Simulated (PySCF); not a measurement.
**Run report: C₄H₉FOSi, NMR shielding calculation**

The run: NMR shielding calculation of C₄H₉FOSi. Method and program: GIAO PBE0/pcSseg-1 NMR shielding, non-relativistic, gas phase (PySCF 2.14.0).

The geometry comes from this level: PBE0-D3(BJ)/def2-SVP. It belongs to a series of runs on one base structure; here: H on Si replaced by F. Figures and captions count atoms from 1; the log counts them from 0 in places.

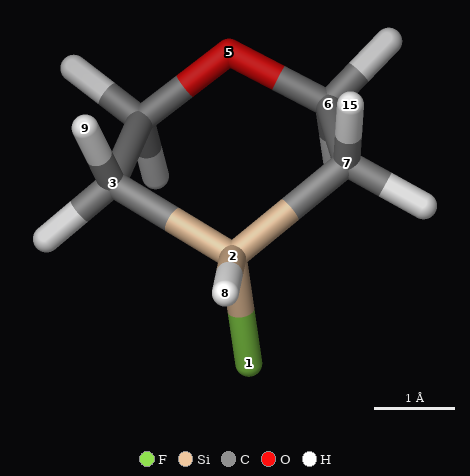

*The structure as given in the input (stick view, seen at a tilt; atoms are numbered from 1 in the order of the input).*

Bond lengths as drawn: C–C 1.53 Å, C–H 1.10 to 1.11 Å, C–O 1.40 Å, C–Si 1.87 Å, F–Si 1.64 Å and H–Si 1.49 Å.

### The input
```
{"job": {"kind": "nmr", "xc": "PBE0", "basis": "pcSseg-1"}, "charge": 0, "multiplicity": 1}
F      0.686515    -0.412777    -2.344500
Si     0.413540    -1.110142    -0.888483
C     -1.339298    -0.715172    -0.369809
C     -1.405500     0.711632     0.187959
O     -0.479787     0.950386     1.216221
C      0.854770     1.071009     0.797609
C      1.484079    -0.266932     0.391909
H      0.690825    -2.565110    -1.053169
H     -1.651777    -1.431017     0.410049
H     -2.037515    -0.831232    -1.215415
H     -2.398343     0.909896     0.620456
H     -1.257195     1.441266    -0.635103
H      0.926212     1.789918    -0.044826
H      1.401045     1.512034     1.645748
H      1.548935    -0.923119     1.277544
H      2.512523    -0.118343     0.023343
```

The first line tells a small driver script what to run in PySCF; the rest is the geometry in Å.

Hardware: 1 CPU thread, shared host.

Launched with:
```bash
OMP_NUM_THREADS=1 python <driver script> task.json out
```

### Output
```
coarse grid: 13720 points
cycle   1  E = -621.7679835604  dE =  7.477e-01  |g| = 7.644e-01  |ddm| = 3.500e+00
cycle   2  E = -621.6722823871  dE =  9.570e-02  |g| = 1.098e+00  |ddm| = 1.539e+00
cycle   3  E = -621.8729744409  dE = -2.007e-01  |g| = 9.469e-02  |ddm| = 9.917e-01
cycle   4  E = -621.8744675746  dE = -1.493e-03  |g| = 3.809e-02  |ddm| = 9.101e-02
cycle   5  E = -621.8747986776  dE = -3.311e-04  |g| = 6.012e-03  |ddm| = 3.329e-02
cycle   6  E = -621.8748057162  dE = -7.039e-06  |g| = 1.646e-03  |ddm| = 6.641e-03
final grid: 127920 points
cycle   7  E = -621.9331650300  dE = -2.715e-05  |g| = 1.227e-02  |ddm| = 2.372e-02
cycle   8  E = -621.9331357482  dE =  2.928e-05  |g| = 1.757e-02  |ddm| = 1.897e-02
cycle   9  E = -621.9331951679  dE = -5.942e-05  |g| = 1.263e-03  |ddm| = 1.143e-02
cycle  10  E = -621.9331954893  dE = -3.214e-07  |g| = 2.437e-04  |ddm| = 1.360e-03
cycle  11  E = -621.9331955017  dE = -1.230e-08  |g| = 3.667e-05  |ddm| = 2.663e-04
cycle  12  E = -621.9331955019  dE = -2.774e-10  |g| = 1.083e-05  |ddm| = 4.442e-05
```

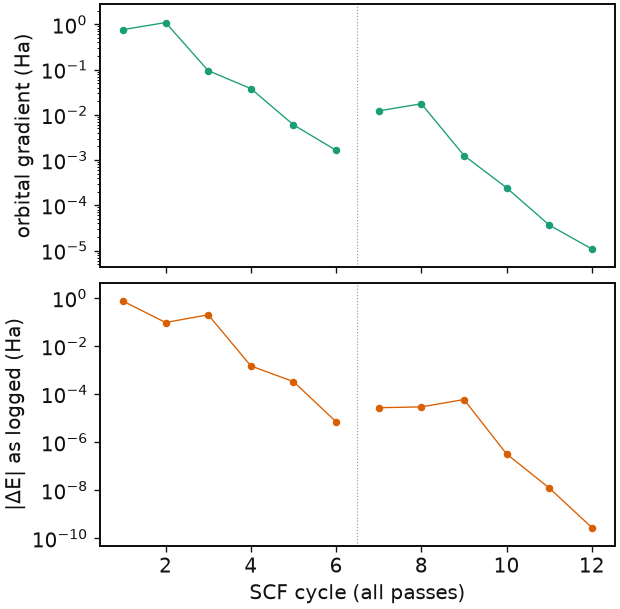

*Convergence of the self-consistent field: orbital gradient and size of the energy change against the SCF cycle. The dotted line marks the change from a coarse to the final integration grid.*

The first 6 cycles use a coarse grid, the final grid takes over at cycle 7, and the field converges after 12 cycles in all.

```
converged SCF energy = -621.9331955019

GIAO shielding tensors (ppm)
atom      isotropic    diamagn.    paramagn.     s11        s22        s33       span
  0 F      382.857     469.475     -86.618    355.729    390.914    401.928     46.199
  1 Si     334.980     877.883    -542.902    277.049    330.428    397.464    120.415
  2 C      167.876     255.591     -87.715    153.610    168.989    181.030     27.421
  3 C      116.864     244.287    -127.423     86.335     96.175    168.082     81.747
  4 O      284.413     396.427    -112.014    237.960    292.983    322.296     84.336
  5 C      116.903     244.297    -127.394     86.461     96.224    168.025     81.565
  6 C      167.759     255.650     -87.891    153.275    168.824    181.179     27.904
  7 H       26.116      27.726      -1.610     22.652     24.174     31.523      8.871
  8 H       30.489      30.803      -0.314     27.018     28.226     36.224      9.206
  9 H       30.583      29.724       0.859     27.057     27.495     37.198     10.141
 10 H       27.075      28.825      -1.750     21.802     26.654     32.768     10.966
 11 H       27.810      30.272      -2.462     23.432     27.742     32.258      8.826
 12 H       27.814      30.267      -2.453     23.466     27.711     32.266      8.801
 13 H       27.081      28.825      -1.745     21.816     26.642     32.784     10.967
 14 H       30.507      30.838      -0.331     27.065     28.254     36.201      9.136
 15 H       30.563      29.714       0.850     27.018     27.473     37.199     10.181
```

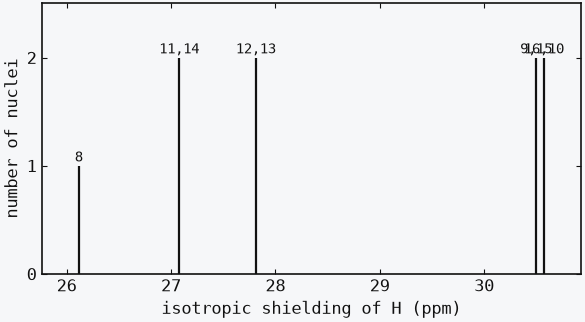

*Isotropic shieldings of the hydrogen nuclei in this fixed geometry, labelled by atom number; shielding grows to the right, so chemical shift grows to the left.*

The least shielded is H8 (26.1 ppm), the most shielded H10 (30.6 ppm).

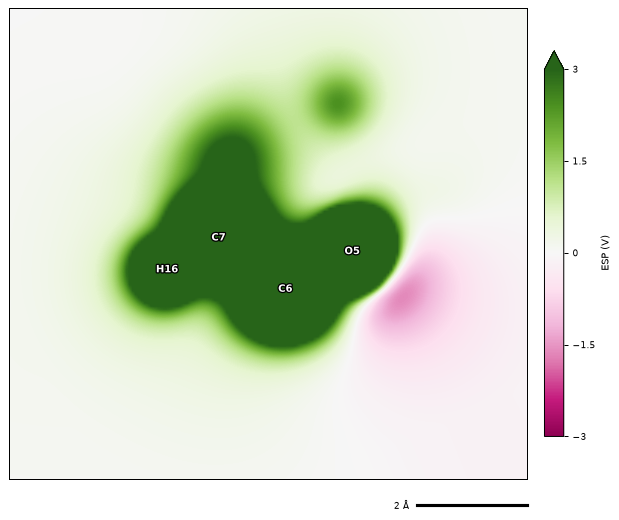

*Electrostatic potential on the plane of atoms O5, C6 and C7.*

Atoms in the plane: O, C and H.

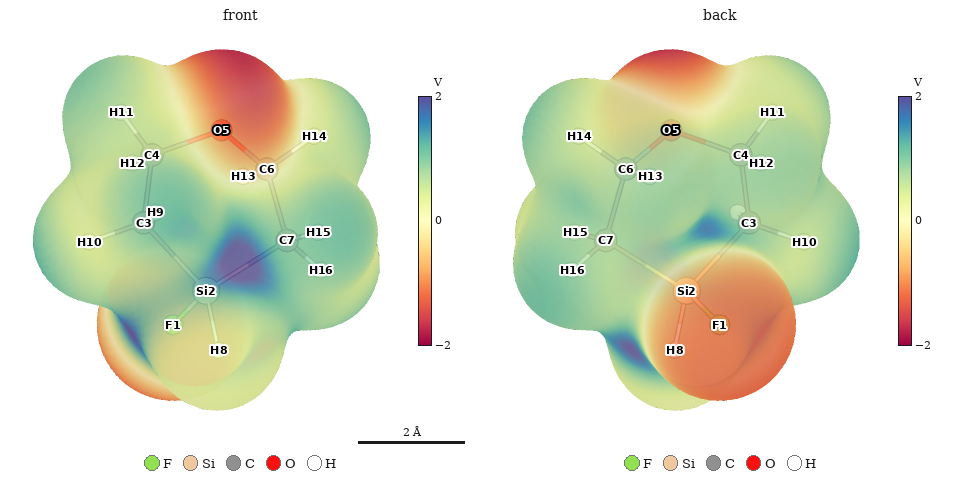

*The molecular electrostatic potential painted on the density surface at 0.004 e/bohr³, seen at a tilt and from behind; the colour scale runs from red (negative) to blue (positive).*

A positive charge is drawn to the negative regions and a negative charge to the positive ones. Its dipole moment is 0.79 D.

### Results in brief

- outcome: converged
- total energy: −621.933196 hartree
- HOMO: −7.52 eV
- LUMO: 0.86 eV
- dipole moment: 0.79 D
- isotropic shielding, F: 382.9 ppm
- isotropic shielding, Si: 335.0 ppm
- isotropic shielding, C: 116.9 to 167.9 ppm
- isotropic shielding, O: 284.4 ppm
- isotropic shielding, H: 26.1 to 30.6 ppm
- wall time: 51 s
- peak memory: 0.82 GiB

Hardware used: one thread of Arm Neoverse N1. The machine was shared with other jobs.
